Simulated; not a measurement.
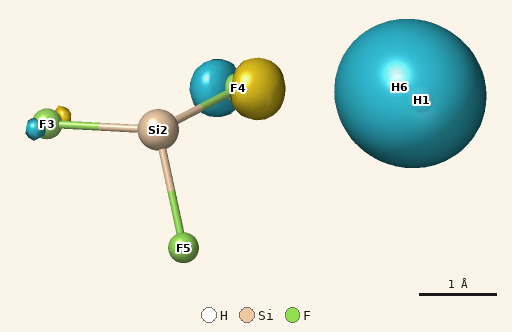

H₂···F₃Si (doublet). The HOMO (β) at ±0.2 Å⁻³ᐟ² (yellow and cyan are the two phases), seen at a tilt.

Computed with UKS BHLYP-D4/def2-SVP.

```json
{"atom": "H", "x (Å)": "-1.4980", "y (Å)": "-0.5375", "z (Å)": "2.0433"}
{"atom": "Si", "x (Å)": "0.1987", "y (Å)": "0.0946", "z (Å)": "-1.0604"}
{"atom": "F", "x (Å)": "0.9579", "y (Å)": "0.6976", "z (Å)": "-2.3287"}
{"atom": "F", "x (Å)": "0.5108", "y (Å)": "1.0515", "z (Å)": "0.1829"}
{"atom": "F", "x (Å)": "0.8443", "y (Å)": "-1.3303", "z (Å)": "-0.7449"}
{"atom": "H", "x (Å)": "-1.0138", "y (Å)": "0.0240", "z (Å)": "1.9078"}
```

**Describe this orbital and give its energy.**

By Hirshfeld shares it lies mainly on H1 (about 45 %), H6 (about 45 %) and F4 (about 10 %). Its energy is −13.51 eV.

Cost: the BHLYP-D4/def2-SVP relaxation behind this (6 atoms in its input) took 9.7 s of wall time on 2 threads of AMD EPYC 9R45 (Zen 5), with a peak memory of 0.19 GiB. The host was shared with other jobs. The program was a development build.
